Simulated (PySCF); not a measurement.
Run report: C$_{4}$H$_{11}$ClGe, NMR shielding calculation

System: C$_{4}$H$_{11}$ClGe.
Method: GIAO PBE/6-31G NMR shielding, non-relativistic, gas phase (PySCF 2.14.0).

The geometry comes from this level: GFN2-xTB. Figures and captions count atoms from 1; the log counts them from 0 in places.

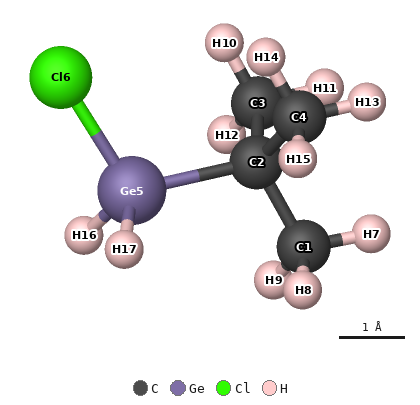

Figure 1. The structure as given in the input (ball-and-stick view, seen at a tilt; atoms are numbered from 1 in the order of the input). Sticks mark near contacts.

### Input
```
{"job": {"kind": "nmr", "xc": "PBE", "basis": "6-31G", "pop": true}, "charge": 0, "multiplicity": 1}
C     -0.761439    -0.895170    -1.110590
C     -0.166303    -0.062295     0.019862
C     -0.096252    -0.892785     1.295743
C     -1.015354     1.181954     0.251090
Ge     1.709000     0.498845    -0.513959
Cl     2.621154     1.663988     0.989278
H     -1.772062    -1.211815    -0.853927
H     -0.806900    -0.317430    -2.032620
H     -0.159102    -1.783883    -1.293499
H      0.331291    -0.309216     2.110257
H     -1.091780    -1.219376     1.595395
H      0.523129    -1.776882     1.144174
H     -2.032238     0.905840     0.529368
H     -0.595107     1.788846     1.052116
H     -1.059192     1.789619    -0.652825
H      2.630869    -0.687046    -0.757070
H      1.733287     1.338836    -1.782704
```

The first line tells a small driver script what to run in PySCF; the rest is the geometry in Å.

Machine: 1 CPU thread, shared host.

Run as:
```bash
OMP_NUM_THREADS=1 python <driver script> task.json out
```

### Log
```
coarse grid: 61648 points
cycle   1  E = -2695.0030350384  dE = -2.793e-01  |g| = 6.249e-01  |ddm| = 3.625e+00
cycle   2  E = -2694.8328019162  dE =  1.702e-01  |g| = 9.932e-01  |ddm| = 2.039e+00
cycle   3  E = -2695.1153704559  dE = -2.826e-01  |g| = 9.354e-02  |ddm| = 1.357e+00
cycle   4  E = -2695.1175501124  dE = -2.180e-03  |g| = 3.753e-02  |ddm| = 1.706e-01
cycle   5  E = -2695.1179219265  dE = -3.718e-04  |g| = 6.819e-03  |ddm| = 5.209e-02
cycle   6  E = -2695.1179347323  dE = -1.281e-05  |g| = 1.859e-03  |ddm| = 1.328e-02
cycle   7  E = -2695.1179355510  dE = -8.187e-07  |g| = 4.263e-04  |ddm| = 2.898e-03
final grid: 128712 points
cycle   8  E = -2695.1179711405  dE = -1.753e-07  |g| = 6.174e-04  |ddm| = 3.378e-03
cycle   9  E = -2695.1179710020  dE =  1.384e-07  |g| = 9.331e-04  |ddm| = 2.144e-03
cycle  10  E = -2695.1179712506  dE = -2.486e-07  |g| = 4.539e-05  |ddm| = 1.319e-03
cycle  11  E = -2695.1179712513  dE = -6.503e-10  |g| = 1.730e-05  |ddm| = 9.738e-05
```

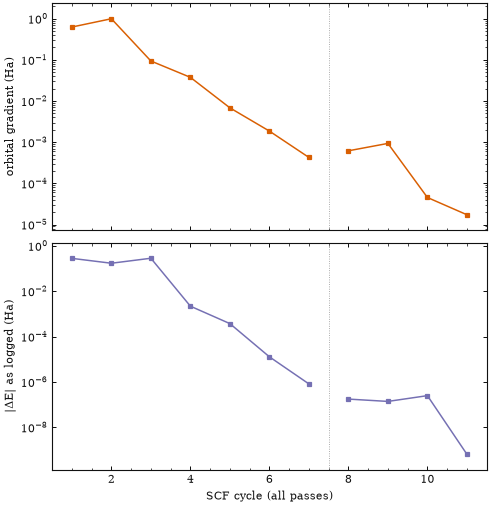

Figure 2. Convergence of the self-consistent field: orbital gradient and size of the energy change against the SCF cycle. The dotted line marks the change from a coarse to the final integration grid. The first 7 cycles use a coarse grid, the final grid takes over at cycle 8, and the field converges after 11 cycles in all.

```
converged SCF energy = -2695.1179712513

GIAO shielding tensors (ppm)
atom      isotropic    diamagn.    paramagn.     s11        s22        s33       span
  0 C      169.054     247.385     -78.331    154.682    155.233    197.248     42.566
  1 C      157.879     239.518     -81.639    146.055    152.176    175.407     29.352
  2 C      168.344     247.049     -78.705    152.294    158.132    194.605     42.310
  3 C      168.375     247.051     -78.676    152.372    158.161    194.591     42.219
  4 Ge    1603.202    2748.454   -1145.252   1475.815   1605.658   1728.134    252.319
  5 Cl    1052.366    1147.692     -95.327   1006.312   1023.168   1127.616    121.305
  6 H       31.698      31.011       0.687     28.039     29.057     37.998      9.959
  7 H       31.616      30.888       0.728     27.109     29.605     38.135     11.026
  8 H       31.615      30.886       0.729     27.114     29.597     38.135     11.021
  9 H       31.137      30.552       0.585     26.009     30.896     36.507     10.498
 10 H       31.906      31.044       0.862     28.172     29.380     38.166      9.993
 11 H       31.551      30.751       0.800     27.119     29.419     38.115     10.996
 12 H       31.904      31.038       0.866     28.170     29.378     38.163      9.993
 13 H       31.139      30.555       0.584     25.997     30.921     36.499     10.503
 14 H       31.552      30.748       0.804     27.130     29.407     38.119     10.989
 15 H       27.491      29.518      -2.027     20.371     23.304     38.798     18.427
 16 H       27.488      29.514      -2.026     20.367     23.301     38.795     18.428
```

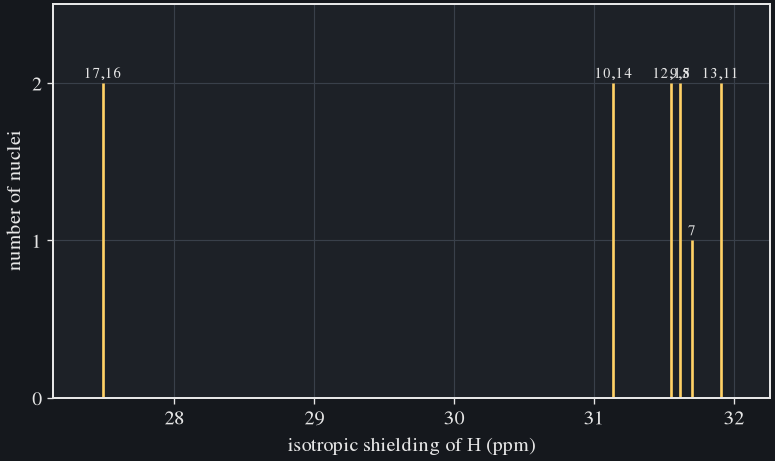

Figure 3. Isotropic shieldings of the hydrogen nuclei in this fixed geometry, labelled by atom number; shielding grows to the right, so chemical shift grows to the left. The least shielded is H17 (27.5 ppm), the most shielded H11 (31.9 ppm).

### Summary

- outcome: converged
- total energy: −2695.117971 hartree
- HOMO: −6.55 eV
- LUMO: −0.63 eV
- dipole moment: 3.03 D
- isotropic shielding, C: 157.9 to 169.1 ppm
- isotropic shielding, Ge: 1603.2 ppm
- isotropic shielding, Cl: 1052.4 ppm
- isotropic shielding, H: 27.5 to 31.9 ppm
- wall time: 57 s
- peak memory: 0.99 GiB

### Notes

Settings chosen away from the usual ones: PBE/6-31G. Spin–orbit coupling is left out, which matters for the heavy atoms.
